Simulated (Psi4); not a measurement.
**Energy and gradient calculation of BeF$_{2}$**

System: BeF$_{2}$, SMILES [F][Be][F].
Method: HF/3-21G, RHF (Psi4 1.11).

The geometry comes from this level: GFN2-xTB.

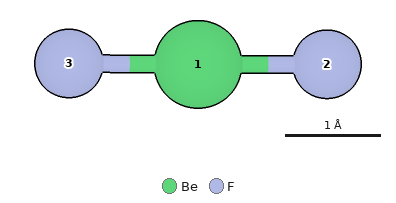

Fig. 1: The structure as given in the input (ball-and-stick view, seen on its broad side; atoms are numbered from 1 in the order of the input). Sticks mark near contacts. Bond lengths as drawn: Be–F 1.37 Å.

## Summary

```json
{"quantity": "outcome", "value": "converged"}
{"quantity": "total energy", "value": "−212.540128 hartree"}
{"quantity": "basis functions", "value": "27"}
{"quantity": "largest force", "value": "0.410 eV/Å"}
{"quantity": "HOMO", "value": "−16.20 eV"}
{"quantity": "LUMO", "value": "3.42 eV"}
{"quantity": "dipole moment", "value": "0.03 D"}
{"quantity": "hardware", "value": "1 thread of Intel Xeon @ 2.50GHz (Skylake/Cascade Lake), 64 GiB of memory available, shared host"}
{"quantity": "wall time", "value": "3.6 s"}
{"quantity": "peak memory", "value": "0.18 GiB"}
```

## Input file (bef2.in)
```
memory 1.6 GB

molecule system {
  0 1
  Be    -0.002860    -0.001640    -0.000220
  F     -0.015000    -0.019520     1.368760
  F      0.017860     0.021150    -1.368540
  units angstrom
  symmetry c1
  no_reorient
  no_com
}

set globals {
  basis         3-21G
  puream        true
  e_convergence 1e-09
  d_convergence 1e-08
  scf_type      pk
}

e_tot, wfn = gradient('scf', return_wfn=True)
oeprop(wfn, 'LOWDIN_CHARGES', 'QUADRUPOLE', 'DIPOLE')
```

Run as:
```bash
psi4 -n 1 bef2.in bef2.out
```

## Output
```
Psi4 1.11 release

gradient() will perform analytic gradient computation.

   => Loading Basis Set <=

    Name: 3-21G
    Role: ORBITAL
    Keyword: BASIS

         ---------------------------------------------------------
                                   SCF
                              RHF Reference
                        1 Threads,   1525 MiB Core
         ---------------------------------------------------------

  ==> Geometry <==

    Molecular point group: c1
    Full point group: C1

    Geometry (in Angstrom), charge = 0, multiplicity = 1:

       Center              X                  Y                   Z               Mass
    ------------   -----------------  -----------------  -----------------  -----------------
         BE          -0.002860000000    -0.001640000000    -0.000220000000     9.012183065000
         F           -0.015000000000    -0.019520000000     1.368760000000    18.998403162730
         F            0.017860000000     0.021150000000    -1.368540000000    18.998403162730

  Running in c1 symmetry.

  Rotational constants: A =  83740.74847  B =      0.23676  C =      0.23676 [cm^-1]
  Rotational constants: A = 2510484481.86527  B =   7097.85086  C =   7097.83079 [MHz]
  Nuclear repulsion =   43.489081223985373

  Charge       = 0
  Multiplicity = 1
  Electrons    = 22
  Nalpha       = 11
  Nbeta        = 11

  ==> Algorithm <==

  SCF Algorithm Type is PK.
  DIIS enabled.
  MOM disabled.
  Fractional occupation disabled.
  Guess Type is SAD.
  Energy threshold   = 1.00e-09
  Density threshold  = 1.00e-08
  Integral threshold = 1.00e-12

  ==> Primary Basis <==

  Basis Set: 3-21G
    Blend: 3-21G
    Number of shells: 15
    Number of basis functions: 27
    Number of Cartesian functions: 27
    Spherical Harmonics?: true
    Max angular momentum: 1

  ==> Integral Setup <==

  Using in-core PK algorithm.
   Calculation information:
      Number of atoms:                   3
      Number of AO shells:              15
      Number of primitives:             27
      Number of atomic orbitals:        27
      Number of basis functions:        27

      Integral cutoff                 1.00e-12
      Number of threads:                 1

  Performing in-core PK
  Using 143262 doubles for integral storage.
  We computed 6380 shell quartets total.
  Whereas there are 7260 unique shell quartets.

  ==> DiskJK: Disk-Based J/K Matrices <==

    J tasked:                  Yes
    K tasked:                  Yes
    wK tasked:                  No
    Memory [MiB]:             1144
    Schwarz Cutoff:          1E-12

  Minimum eigenvalue in the overlap matrix is 6.4533757018E-02.
  Reciprocal condition number of the overlap matrix is 2.3465390046E-02.
    Using symmetric orthogonalization.

  ==> Pre-Iterations <==

  SCF Guess: Superposition of Atomic Densities via on-the-fly atomic UHF (no occupation information).

   -------------------------
    Irrep   Nso     Nmo
   -------------------------
     A         27      27
   -------------------------
    Total      27      27
   -------------------------

  ==> Iterations <==

                        Total Energy        Delta E     RMS |[F,P]|

   @RHF iter SAD:  -211.34665974513990   -2.11347e+02   0.00000e+00
   @RHF iter   1:  -212.45842054034205   -1.11176e+00   1.81341e-02 DIIS/ADIIS
   @RHF iter   2:  -212.51628546082381   -5.78649e-02   1.16900e-02 DIIS/ADIIS
   @RHF iter   3:  -212.53999575710623   -2.37103e-02   4.84299e-04 DIIS/ADIIS
   @RHF iter   4:  -212.54012320823662   -1.27451e-04   6.92639e-05 DIIS
   @RHF iter   5:  -212.54012777876025   -4.57052e-06   1.87451e-05 DIIS
   @RHF iter   6:  -212.54012813096898   -3.52209e-07   2.56506e-06 DIIS
   @RHF iter   7:  -212.54012813699268   -6.02370e-09   4.55500e-07 DIIS
   @RHF iter   8:  -212.54012813709124   -9.85665e-11   1.70005e-07 DIIS
   @RHF iter   9:  -212.54012813709954   -8.29914e-12   2.31806e-08 DIIS
   @RHF iter  10:  -212.54012813709994   -3.97904e-13   1.69248e-09 DIIS
  Energy and wave function converged.

  ==> Post-Iterations <==

    Orbital Energies [Eh]
    ---------------------

    Doubly Occupied:

       1A    -26.130531     2A    -26.129222     3A     -4.701528
       4A     -1.542389     5A     -1.535294     6A     -0.668590
       7A     -0.654702     8A     -0.633068     9A     -0.633066
      10A     -0.595499    11A     -0.595499

    Virtual:

      12A      0.125705    13A      0.160025    14A      0.160051
      15A      0.295541    16A      0.449690    17A      0.449691
      18A      0.746117    19A      1.011360    20A      2.218985
      21A      2.218990    22A      2.391394    23A      2.391398
      24A      2.499615    25A      2.654670    26A      3.697392
      27A      4.484108

    Final Occupation by Irrep:
              A
    DOCC [    11 ]
    NA   [    11 ]
    NB   [    11 ]

  @RHF Final Energy:  -212.54012813709994

   => Energetics <=

    Nuclear Repulsion Energy =             43.4890812239853730
    One-Electron Energy =                -384.4196439602332589
    Two-Electron Energy =                 128.3904345991479659
    Total Energy =                       -212.5401281370999413

Computation Completed

Properties will be evaluated at   0.000000,   0.000000,   0.000000 [a0]

Properties computed using the SCF density matrix

 Multipole Moments:

 ------------------------------------------------------------------------------------
     Multipole            Electronic (a.u.)      Nuclear  (a.u.)        Total (a.u.)
 ------------------------------------------------------------------------------------

 L = 1.  Multiply by 2.5417464519 to convert [e a0] to [Debye]
 Dipole X            :         -0.0370312            0.0270231           -0.0100081
 Dipole Y            :         -0.0210524            0.0153257           -0.0057267
 Dipole Z            :         -0.0029207            0.0020787           -0.0008420
 Magnitude           :                                                    0.0115614

 ------------------------------------------------------------------------------------

	total time  =          1 seconds =       0.02 minutes

         ------------------------------------------------------------
                                   SCF GRAD
         ------------------------------------------------------------

  ==> Geometry <==

    Molecular point group: c1
    Full point group: C1

    Geometry (in Angstrom), charge = 0, multiplicity = 1:

       Center              X                  Y                   Z               Mass
    ------------   -----------------  -----------------  -----------------  -----------------
         BE          -0.002860000000    -0.001640000000    -0.000220000000     9.012183065000
         F           -0.015000000000    -0.019520000000     1.368760000000    18.998403162730
         F            0.017860000000     0.021150000000    -1.368540000000    18.998403162730

  Nuclear repulsion =   43.489081223985373

  ==> Basis Set <==

  Basis Set: 3-21G
    Blend: 3-21G
    Number of shells: 15
    Number of basis functions: 27
    Number of Cartesian functions: 27
    Spherical Harmonics?: true
    Max angular momentum: 1

  ==> DirectJKGrad: Integral-Direct SCF Gradients <==

    Gradient:                    1
    J tasked:                  Yes
    K tasked:                  Yes
    wK tasked:                  No
    Integrals threads:           1
    Schwarz Cutoff:          1E-12

  -Total Gradient:
     Atom            X                  Y                   Z
    ------   -----------------  -----------------  -----------------
       1       -0.000132496018    -0.000072451157    -0.000432610318
       2        0.000160020383     0.000151845182    -0.007539962179
       3       -0.000027524364    -0.000079394025     0.007972572497

	total time  =          0 seconds =       0.00 minutes

Properties will be evaluated at   0.000000,   0.000000,   0.000000 [a0]
OEProp: No title given, name of density matrix used for the following properties is 'SCF density'

 Multipole Moments:

 ------------------------------------------------------------------------------------
     Multipole            Electronic (a.u.)      Nuclear  (a.u.)        Total (a.u.)
 ------------------------------------------------------------------------------------

 L = 1.  Multiply by 2.5417464519 to convert [e a0] to [Debye]
 Dipole X            :         -0.0370312            0.0270231           -0.0100081
 Dipole Y            :         -0.0210524            0.0153257           -0.0057267
 Dipole Z            :         -0.0029207            0.0020787           -0.0008420
 Magnitude           :                                                    0.0115614

 L = 2.  Multiply by 1.3450342976 to convert [e a0^2] to [Debye ang]
 Quadrupole XX       :         -8.9489286            0.0176001           -8.9313285
 Quadrupole XY       :         -0.0229362            0.0216178           -0.0013184
 Quadrupole XZ       :          1.5357268           -1.4454214            0.0903054
 Quadrupole YY       :         -8.9585936            0.0266613           -8.9319322
 Quadrupole YZ       :          1.9007410           -1.7889746            0.1117665
 Quadrupole ZZ       :       -136.8605286          120.4079184          -16.4526102
 Traceless XX        :         42.6404217          -40.1331265            2.5072952
 Traceless YY        :         42.6307567          -40.1240653            2.5066914
 Traceless ZZ        :        -85.2711783           80.2571918           -5.0139866

 ------------------------------------------------------------------------------------
  Lowdin Charges: (a.u.)
   Center  Symbol    Alpha    Beta     Spin     Total
       1    BE     1.79724  1.79724  0.00000  0.40552
       2     F     4.60145  4.60145  0.00000 -0.20289
       3     F     4.60132  4.60132  0.00000 -0.20263

  Total alpha = 11.00000, Total beta = 11.00000, Total charge =  0.00000

    Psi4 run time: 0:00:01.06
```

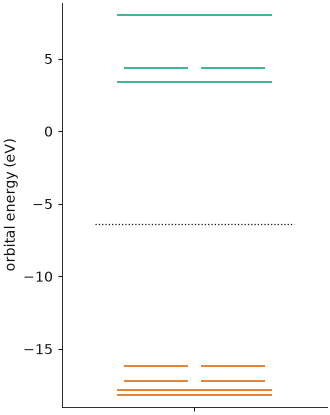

Fig. 2: Orbital energies near the frontier; the dotted line parts filled from empty levels, and levels within 0.02 eV of each other stand side by side. Highest filled −16.20 eV, lowest empty 3.42 eV, 19.62 eV apart.

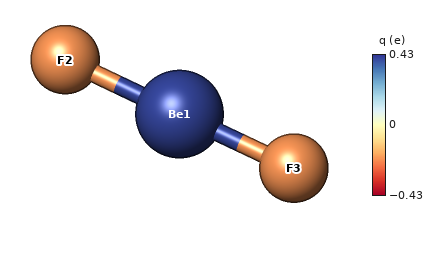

Fig. 3: Löwdin charges, as the colour of each atom (ball-and-stick view, seen at an oblique angle; atoms are numbered from 1 in the order of the input). By element: Be +0.41 and F −0.20 e.
